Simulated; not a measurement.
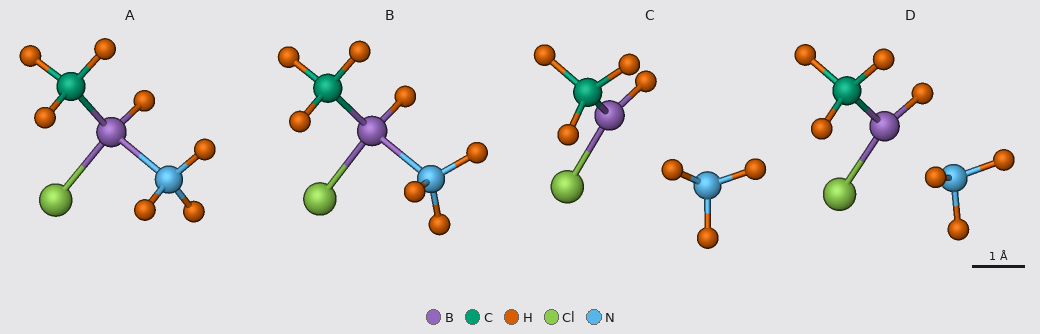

4 geometries from one relaxation of CH7BClN, in shuffled order. The picture is a ball-and-stick view, seen from a free direction.

The run was meant to prepare an end point of a later path (reaction) calculation, from a guessed geometry; whether the relaxed structure still is that end point isn't judged here.

These are results of RKS PBE0-D4/6-31G* in the program, not measurements. (no spin polarisation; force threshold 0.03 eV/Å; at most 50 steps)

Q: Order the frames from highest to lowest energy.

A: C, D, B, A. They are steps 0, 3, 6, 13, at +112.1 kJ/mol, +45.3 kJ/mol, +6.29 kJ/mol relative to the last. The energy falls by 112.1 kJ/mol in 11 accepted moves (13 points after the start). The largest force component goes from 0.75 to 0.0031 eV/Å. The line search rejected the trial steps at points 11, 12 of the run, counted from 0. The forces were under the threshold at step 9 (counted from 0), but the run went on from there. The largest move after the best rigid fit is that of an H atom, 0.97 Å. By element the largest moves are H 0.97 Å, B 0.70 Å, Cl 0.51 Å, N 0.42 Å, C 0.15 Å. Among the contacts that change: B–N 2.735 → 1.641 Å, B–Cl 1.771 → 1.877 Å, B–H 1.194 → 1.209 Å, H–N 1.034 → 1.021 Å. New bonds form, among them: B–N (2.73 → 1.64 Å). Among the angles between lasting bonds that change: C–B–H 123.4° → 116.6°, C–B–Cl 119.5° → 113.3°, H–B–Cl 116.1° → 110.5°.

Run time: the PBE0-D4/6-31G* relaxation behind this (11 atoms in its input) took 22 s of wall time on one thread of AMD EPYC 9R45 (Zen 5), with a peak memory of 0.17 GiB. The command was `dft run input.yaml --threads 1 --pin off --max-ram 2048MiB --backend cpu --events-out ev --progress --plain --runs-dir out`. The host was shared, and the program was a development build.
